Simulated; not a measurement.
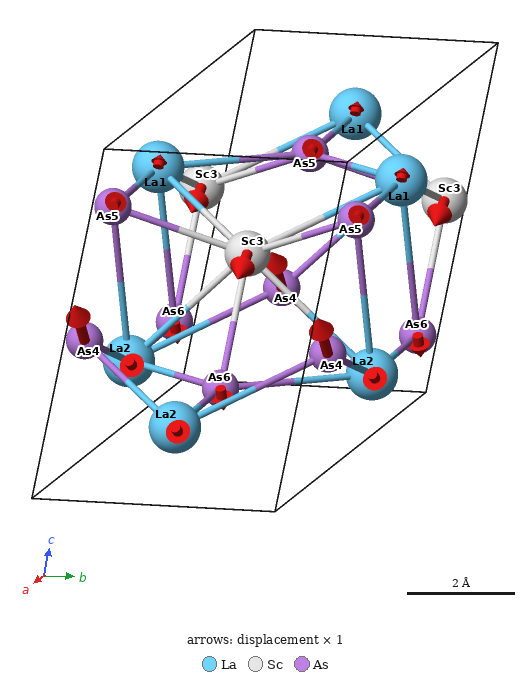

A relaxation of a crystal of La$_{2}$ScAs$_{3}$ (built on the Ca2ZnGa3-8 type type). The starting structure is drawn; red arrows show the displacements (the part carried along by the change of the cell is left out), at their true length.

A ball-and-stick model of the conventional cell (2 times the calculation's cell), seen slightly off an axis. Lengths and directions refer to the drawn axes.

The calculation used an electronic-structure code, DFT, PBEsol, plane waves, PAW.

Input
```yaml
crystal:
  lattice:
    - [5.56927479, -2.35351193, 0.0]
    - [5.56927479, 2.35351193, 0.0]
    - [-5.32915111, 0.0, 5.59579282]
  atoms:
    - { symbol: La, position: [0.54191781, 0.54191781, 0.79209152] }
    - { symbol: La, position: [0.45682906, 0.45682906, 0.20799813] }
    - { symbol: Sc, position: [0.16688537, 0.16688537, 0.60597549] }
    - { symbol: As, position: [0.83997636, 0.83997636, 0.39711084] }
    - { symbol: As, position: [0.83475948, 0.83475948, 0.77884633] }
    - { symbol: As, position: [0.15963193, 0.15963193, 0.21797769] }
kpoints:
  mp_grid: { grid: [6, 6, 4] }
hamiltonian:
  xc: pbesol
scf:
  occupations: { method: fermi_dirac, width: 0.03 }
relax:
  f_tol: 0.01
  cell: {}
  max_steps: 120
output:
  write_density: true
  write_potential: true
  elf: true
  volumetric_format: npy
```

Command:
```bash
dft run input.yaml --threads 2 --pin off --max-ram 2211MiB --backend cpu --events-out ev --progress --plain --runs-dir out
```

Question: Which element moves most?

Answer: Arsenic: up to 1.12 Å, against 0.81 Å for scandium.

Question: What happened in the run?

Answer: After 17 accepted moves (20 points after the start) the energy has fallen by 444 meV per atom. Largest force component: 1.8 eV/Å at the start, 0.0067 eV/Å at the end. The pressure goes from −2.39 to 0.01 GPa. The line search rejected the trial step at point 10 of the run, counted from 0. At 2 points the geometry stayed and the basis and grid were re-selected for the new cell (energy shift of 29.5 meV per atom at most each time). The atom that moves furthest relative to the cell is As4 (1.12 Å along [1 0 1]). By element the largest moves are As 1.12 Å, Sc 0.81 Å, La 0.66 Å. Cell: a 11.139 → 10.996 Å (−1.3 %), b 4.707 → 4.002 Å (−15.0 %), c 7.727 → 7.500 Å (−2.9 %), β 133.6° → 113.1°. Volume +3.5 %. Among the contacts that change: La2–As4 3.427 → 5.615 Å, La1–As6 3.429 → 5.353 Å, La1–As4 3.387 → 5.263 Å, La2–As5 3.401 → 5.083 Å. Near contacts open, among them: La2–As4 (3.43 → 5.62 Å), La2–As5 (3.40 → 5.08 Å), La2–Sc3 (3.37 → 4.41 Å). Bond angles that change, for instance: La2–As6–Sc3 133.4° → 89.2°, La1–As4–La2 132.4° → 172.7°, La2–As4–Sc3 61.5° → 87.9°. The space group stays Cm (No. 8). The run took 6.6 min on 2 threads of Arm Neoverse V2 (shared host), peak memory 0.7 GiB.
